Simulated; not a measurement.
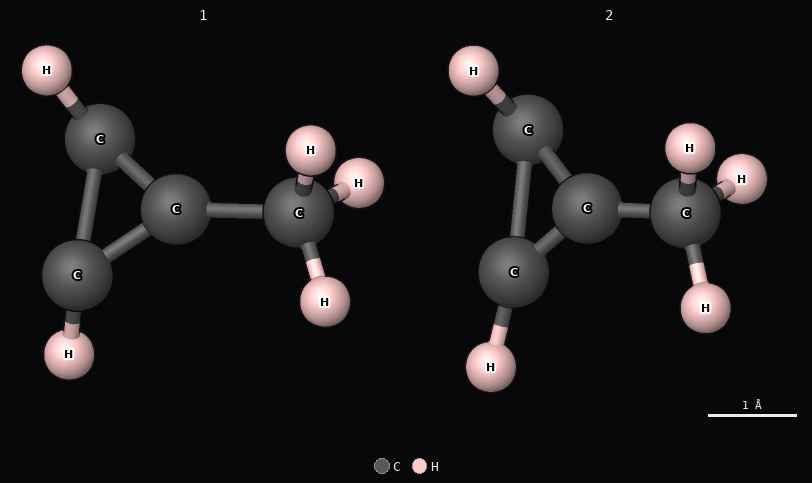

Two geometries of C4H5 (charge −1), drawn at one scale. One is the start of a relaxation, the other its converged end. Style: ball-and-stick. Shown from a free direction.

These are results of RKS PBE-D4/def2-SVPD, not measurements. (force threshold 0.03 eV/Å; at most 250 steps)

> Which one is relaxed?

Structure 1 is the relaxed one. The energy falls by 98.9 kcal/mol in 12 accepted moves (16 points after the start). The largest force component goes from 14 to 0.0048 eV/Å. The line search rejected the trial steps at points 3, 8, 10, 13 of the run, counted from 0. The largest move after the best rigid fit is that of a C atom, 0.37 Å. Largest moves by element: C 0.37 Å, H 0.36 Å. Among the contacts that change: C–C 1.191 → 1.493 Å, C–C 1.160 → 1.363 Å, C–H 1.170 → 1.112 Å, C–H 1.147 → 1.112 Å. Among the angles between lasting bonds that change: C–C–H 149.3° → 123.6°, C–C–H 145.5° → 125.9°, C–C–H 104.7° → 119.0°. Cost: 29 s on 2 threads of AMD EPYC 7R32 (shared host).
